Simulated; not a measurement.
Geometry relaxation, with input and output: AlBH3Cl2OF (part 1 of 2)

The run: geometry relaxation of AlBH3Cl2OF. Method and program: RKS PBE/def2-SVP.

The input holds or restrains some coordinates. It belongs to a series of runs on one base structure; here: pulled along the bonds that form and break, towards end B.

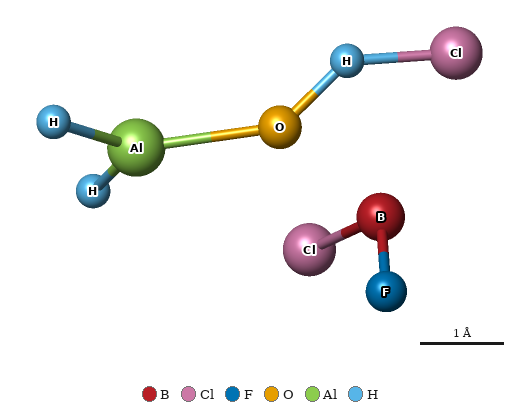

Fig. 1: The input geometry (ball-and-stick view, seen at a tilt). Sticks mark near contacts. Bond lengths as drawn: Al–H 1.56 Å, Al–O 1.78 Å, B–Cl 1.86 Å, B–F 1.32 Å, Cl–H 1.35 Å and H–O 1.15 Å.

## The input
```yaml
crystal:
  periodic: [false, false, false]
  atoms:
    - { symbol: B, position_ang: [0.0, 0.0, 0.0] }
    - { symbol: Cl, position_ang: [0.0, 0.0, 2.21] }
    - { symbol: F, position_ang: [1.1431, 0.0, -0.66] }
    - { symbol: Cl, position_ang: [-1.6108, 0.0, -0.93] }
    - { symbol: O, position_ang: [-0.219, -1.6079, 0.5392] }
    - { symbol: Al, position_ang: [-0.9015, -2.9289, -0.4394] }
    - { symbol: H, position_ang: [-0.2335, -4.3385, -0.4212] }
    - { symbol: H, position_ang: [-2.1676, -2.677, -1.3152] }
    - { symbol: H, position_ang: [-0.1624, -1.1927, 1.6085] }
basis:
  gaussian: { orbitals: def2-SVP }
hamiltonian:
  xc: pbe
relax:
  f_tol: 0.15
  max_steps: 25
  restrain:
    - { distance: [0, 4], at: 1.41, k: 30.0 }
    - { distance: [8, 1], at: 1.37, k: 30.0 }
    - { distance: [0, 1], at: 3.06, k: 30.0 }
    - { distance: [8, 4], at: 2.21, k: 30.0 }
output:
  orbitals: {}
```

Hardware: 2 threads of AMD EPYC (Zen 3), 32 GiB of memory available, shared host.

Launch command:
```bash
dft run input.yaml --threads 2 --pin off --max-ram 3072MiB --backend cpu --events-out ev --progress --plain --runs-dir out
```

## The program's output
```
The last accepted step is kept in [file] (removed where the run ends without a failure and the disk answers)
Engine: dft, x86_64-unknown-linux-gnu
Functional definition: PBE
  parameter kappa = 0.804
  parameter beta = 0.06672455060314922
  exchange = pbe_x(kappa = kappa, mu = beta*pi^2/3)
  correlation = pbe_c(beta = beta)
1202 factors; their error is unknown
mean field evaluation 1: about -37092.6070 eV, gradient 6.3e1 eV
mean field evaluation 2: about -36998.0638 eV, gradient 1.8e2 eV
mean field evaluation 4: about -37099.2987 eV, gradient 1.7e1 eV
mean field evaluation 8: about -37099.7835 eV, gradient 1.7e-1 eV
mean field evaluation 16: about -37099.7235 eV, gradient 2.8e-4 eV
mean field -37099.72351188 eV, -1363.3896919658 hartree, gradient 1.9e-5 eV, S^2 0.000000; 0 other end points of the search recorded, 0 dependent functions left out
the calculation of the forces begins
reference -37099.72355182 eV, -1363.3896934334 hartree; 36, 36 occupied and 75, 75 virtual orbitals, 1202 factors
relax step   1: F+E_penalty+E_count = -37099.72351188 eV  Δ(F+E_penalty+E_count) = +0.000e0 eV  max|allowed force component| = 5.646e0 eV/Å  E_restraint = 29.09875212 eV  max|allowed force component, restraints' pulls added| = 3.461e1 eV/Å  Δτ_max = 0.0000 Å  (28 SCF iters, accepted)
  distance B 0 - O 4 = 1.7100 Å
  distance H 8 - Cl 1 = 1.3456 Å
  distance B 0 - Cl 1 = 2.2100 Å
  distance H 8 - O 4 = 1.1485 Å
these checks for a lower state are left out or cut short: starts, cluster_reference, orbital_swaps, neighbouring_geometries, increment
1202 factors; their error is unknown
mean field -37100.51271276 eV, -1363.4186945631 hartree, gradient 2.4e-5 eV, S^2 0.000000; 0 other end points of the search recorded, 0 dependent functions left out
[... from here on the field's lines of each further geometry are left out, up to the last ...]
relax step   2: F+E_penalty+E_count = -37100.51271276 eV  Δ(F+E_penalty+E_count) = -7.892e-1 eV  max|allowed force component| = 5.293e0 eV/Å  E_restraint = 13.63102693 eV  max|allowed force component, restraints' pulls added| = 2.320e1 eV/Å  Δτ_max = 0.1989 Å  (33 SCF iters, accepted)
relax step   3: F+E_penalty+E_count = -37101.24205815 eV  Δ(F+E_penalty+E_count) = -7.293e-1 eV  max|allowed force component| = 4.495e0 eV/Å  E_restraint = 3.39610989 eV  max|allowed force component, restraints' pulls added| = 1.159e1 eV/Å  Δτ_max = 0.1948 Å  (33 SCF iters, accepted)
relax step   4: F+E_penalty+E_count = -37101.90883649 eV  Δ(F+E_penalty+E_count) = -6.668e-1 eV  max|allowed force component| = 1.497e0 eV/Å  E_restraint = 0.20428028 eV  max|allowed force component, restraints' pulls added| = 2.348e0 eV/Å  Δτ_max = 0.1947 Å  (32 SCF iters, accepted)
relax step   5: F+E_penalty+E_count = -37102.28498815 eV  Δ(F+E_penalty+E_count) = -3.762e-1 eV  max|allowed force component| = 1.418e0 eV/Å  E_restraint = 0.02226662 eV  max|allowed force component, restraints' pulls added| = 1.021e0 eV/Å  Δτ_max = 0.1946 Å  (34 SCF iters, accepted)
relax step   6: F+E_penalty+E_count = -37102.38168847 eV  Δ(F+E_penalty+E_count) = -9.670e-2 eV  max|allowed force component| = 1.060e0 eV/Å  E_restraint = 0.01925288 eV  max|allowed force component, restraints' pulls added| = 4.654e-1 eV/Å  Δτ_max = 0.1782 Å  (29 SCF iters, accepted)
relax step   7: F+E_penalty+E_count = -37102.38041829 eV  Δ(F+E_penalty+E_count) = +1.270e-3 eV  max|allowed force component| = 1.557e0 eV/Å  E_restraint = 0.01153658 eV  max|allowed force component, restraints' pulls added| = 1.652e0 eV/Å  Δτ_max = 0.1699 Å  (29 SCF iters, accepted)
relax step   8: F+E_penalty+E_count = -37102.44968632 eV  Δ(F+E_penalty+E_count) = -6.927e-2 eV  max|allowed force component| = 9.580e-1 eV/Å  E_restraint = 0.02289046 eV  max|allowed force component, restraints' pulls added| = 2.960e-1 eV/Å  Δτ_max = 0.2000 Å  (29 SCF iters, accepted)
relax step   9: F+E_penalty+E_count = -37102.47510675 eV  Δ(F+E_penalty+E_count) = -2.542e-2 eV  max|allowed force component| = 9.333e-1 eV/Å  E_restraint = 0.02693661 eV  max|allowed force component, restraints' pulls added| = 1.254e-1 eV/Å  Δτ_max = 0.2000 Å  (29 SCF iters, accepted)
relax step  10: F+E_penalty+E_count = -37102.48802100 eV  Δ(F+E_penalty+E_count) = -1.291e-2 eV  max|allowed force component| = 8.767e-1 eV/Å  E_restraint = 0.02836290 eV  max|allowed force component, restraints' pulls added| = 2.732e-1 eV/Å  Δτ_max = 0.1950 Å  (30 SCF iters, accepted)
relax step  11: F+E_penalty+E_count = -37102.44217030 eV  Δ(F+E_penalty+E_count) = +4.585e-2 eV  max|allowed force component| = 1.168e0 eV/Å  E_restraint = 0.01983785 eV  max|allowed force component, restraints' pulls added| = 7.047e-1 eV/Å  Δτ_max = 0.1950 Å  (29 SCF iters, rejected (line search))
relax step  12: F+E_penalty+E_count = -37102.49793293 eV  Δ(F+E_penalty+E_count) = -9.912e-3 eV  max|allowed force component| = 9.275e-1 eV/Å  E_restraint = 0.02935631 eV  max|allowed force component, restraints' pulls added| = 9.336e-2 eV/Å  Δτ_max = 0.0974 Å  (29 SCF iters, accepted)
relax step  13: F+E_penalty+E_count = -37102.50102326 eV  Δ(F+E_penalty+E_count) = -3.090e-3 eV  max|allowed force component| = 9.842e-1 eV/Å  E_restraint = 0.02767770 eV  max|allowed force component, restraints' pulls added| = 1.146e-1 eV/Å  Δτ_max = 0.0990 Å  (29 SCF iters, accepted)
relax step  14: F+E_penalty+E_count = -37102.49894575 eV  Δ(F+E_penalty+E_count) = +2.078e-3 eV  max|allowed force component| = 1.074e0 eV/Å  E_restraint = 0.02361059 eV  max|allowed force component, restraints' pulls added| = 3.453e-1 eV/Å  Δτ_max = 0.1465 Å  (29 SCF iters, accepted)
the calculation of the forces begins
reference -37102.50763877 eV, -1363.4920067419 hartree; 36, 36 occupied and 75, 75 virtual orbitals, 1202 factors
relax step  15: F+E_penalty+E_count = -37102.50759748 eV  Δ(F+E_penalty+E_count) = -8.652e-3 eV  max|allowed force component| = 1.017e0 eV/Å  E_restraint = 0.02779734 eV  max|allowed force component, restraints' pulls added| = 1.425e-1 eV/Å  Δτ_max = 0.0748 Å  (30 SCF iters, accepted)
  distance B 0 - O 4 = 1.3798 Å
  distance H 8 - Cl 1 = 1.3405 Å
  distance B 0 - Cl 1 = 3.0682 Å
  distance H 8 - O 4 = 2.2089 Å
1202 factors; their error is unknown
mean field evaluation 128: about -37102.5370 eV, gradient 3.6e0 eV
```

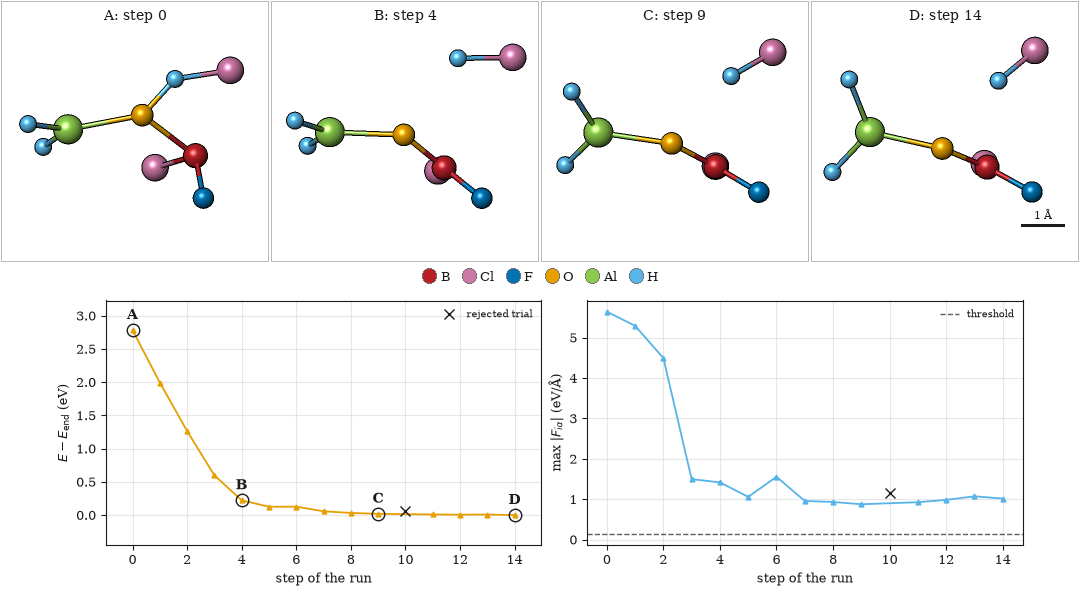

Fig. 2: Frames of the restrained relaxation (ball-and-stick view, seen at a tilt) above the curves, on which the letters mark them (the first geometry is step 0 here and step 1 in the log).

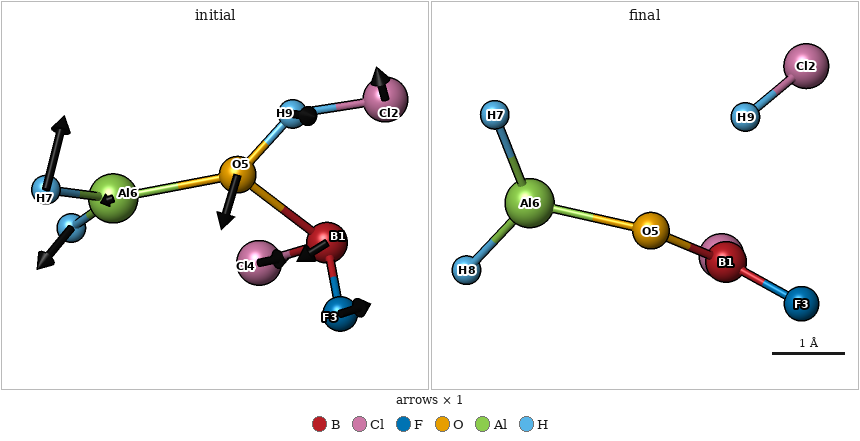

Fig. 3: Before (left) and after (right) the restrained relaxation, at one scale (ball-and-stick view, seen at a tilt). The black arrows give the displacements, at true length. Over 14 geometry steps the energy falls by 2.784 eV. Largest force component: 5.6 eV/Å at the start, 1 eV/Å at the end. The line search rejected the trial step at point 10 (counted from 0) and went back. The atom that moves furthest after the best rigid fit is H7 (1.15 Å). Largest moves by element: H 1.15 Å, O 0.82 Å, F 0.61 Å, Cl 0.56 Å, B 0.52 Å, Al 0.21 Å. Distances before and after: O5–H9 1.148 → 2.209 Å, B1–O5 1.710 → 1.380 Å, B1–Cl4 1.860 → 1.779 Å, Al6–H8 1.560 → 1.596 Å. Bonds break: O5–H9 (1.15 → 2.21 Å). Among the angles that change: Cl4–B1–O5 92.7° → 121.5°, F3–B1–O5 105.6° → 120.1°, B1–O5–Al6 125.0° → 137.9°. (Atoms are counted from 1 in the order of the input.)

```
mean field -37102.50759748 eV, -1363.4920052244 hartree, gradient 1.2e-5 eV, S^2 0.000000; 1 other end points of the search recorded, 0 dependent functions left out
the calculation of the forces begins
reference -37102.50763877 eV, -1363.4920067419 hartree; 36, 36 occupied and 75, 75 virtual orbitals, 1202 factors
Total energy: -37102.50763877 eV, -1363.4920067419 hartree
Atom 0 at    -0.169719    -0.248920    -0.432911 Å, force     0.189744    -1.015766    -0.076916 eV/Å
Atom 1 at    -0.023464    -0.317199     2.631011 Å, force     0.455937    -0.704533    -0.424769 eV/Å
Atom 2 at     0.915697     0.523462    -0.453773 Å, force    -0.084318    -0.047456     0.018722 eV/Å
Atom 3 at    -1.746256     0.508295    -0.760379 Å, force    -0.006639    -0.020316     0.012463 eV/Å
Atom 4 at    -0.046398    -1.611802    -0.256308 Å, force    -0.104145     1.017119    -0.102672 eV/Å
Atom 5 at    -0.988626    -3.054020    -0.574306 Å, force    -0.047814     0.040850    -0.001029 eV/Å
Atom 6 at    -0.851383    -4.173167     0.552118 Å, force    -0.006935     0.048322    -0.067268 eV/Å
Atom 7 at    -1.796256    -3.144768    -1.947689 Å, force     0.063476    -0.015714     0.081784 eV/Å
Atom 8 at     0.554706    -1.226880     1.834137 Å, force    -0.459304     0.697493     0.559685 eV/Å
Dipole moment:    -0.049123    -0.525488    -0.141621 e Å
```

## Trajectory as extended XYZ (Å, eV, eV/Å), 15 frames, from step=1 to step=15
```
9
Properties=species:S:1:pos:R:3:forces:R:3 step=1 energy=-37099.72351
B     0.0000    0.0000    0.0000   -1.9782  -4.7530   0.5983
Cl    0.0000    0.0000    2.2100    0.7593   5.6456   2.1125
F     1.1431    0.0000   -0.6600    0.2873   1.3117   0.3189
Cl   -1.6108    0.0000   -0.9300    0.7075   2.0505   0.2342
O    -0.2190   -1.6079    0.5392    0.4663  -1.0352  -2.1186
Al   -0.9015   -2.9289   -0.4394    0.0831   0.4449   0.1322
H    -0.2335   -4.3385   -0.4212    0.3373  -0.3754   0.2126
H    -2.1676   -2.6770   -1.3152   -0.3686  -0.1182  -0.1948
H    -0.1624   -1.1927    1.6085   -0.2941  -3.1710  -1.2954
9
Properties=species:S:1:pos:R:3:forces:R:3 step=2 energy=-37100.51271
B    -0.0233   -0.1023   -0.1229   -1.7508  -5.2926   0.2330
Cl    0.0059    0.0475    2.4031    0.1151   1.1586   0.1783
F     1.1603    0.0163   -0.6746    0.2915   1.4258   0.1939
Cl   -1.6239    0.0269   -0.9480    0.3049   2.2139  -0.0981
O    -0.2044   -1.6119    0.3840    1.2286   1.6333   0.4796
Al   -0.9110   -2.9455   -0.4602   -0.0481  -0.1067  -0.2696
H    -0.2288   -4.3446   -0.4188    0.2965  -0.4225   0.2415
H    -2.1746   -2.6792   -1.3194   -0.5152  -0.1085  -0.2835
H    -0.1519   -1.1522    1.7488    0.0775  -0.5012  -0.6751
9
Properties=species:S:1:pos:R:3:forces:R:3 step=3 energy=-37101.24206
B    -0.0504   -0.2315   -0.2570   -0.5752  -4.4954  -0.1778
Cl    0.0108    0.0789    2.5468   -0.0919  -0.3145  -0.1326
F     1.1687    0.0422   -0.6749    0.0294   1.4837   0.1098
Cl   -1.6312    0.0665   -0.9572   -0.4679   2.3623  -0.5124
O    -0.1759   -1.5997    0.2060    1.5906   1.7297   1.3077
Al   -0.9169   -2.9573   -0.4726   -0.3884  -0.8300  -0.7216
H    -0.2247   -4.3511   -0.4145    0.2582  -0.4103   0.2918
H    -2.1833   -2.6810   -1.3240   -0.5609  -0.1323  -0.2585
H    -0.1489   -1.1119    1.9394    0.2060   0.6068   0.0937
```

The PBE/def2-SVP relaxation behind this (9 atoms in its input) took 39 s of wall time on 2 threads of AMD EPYC 7R43 (Zen 3). The machine was shared with other jobs. The program was a development build.
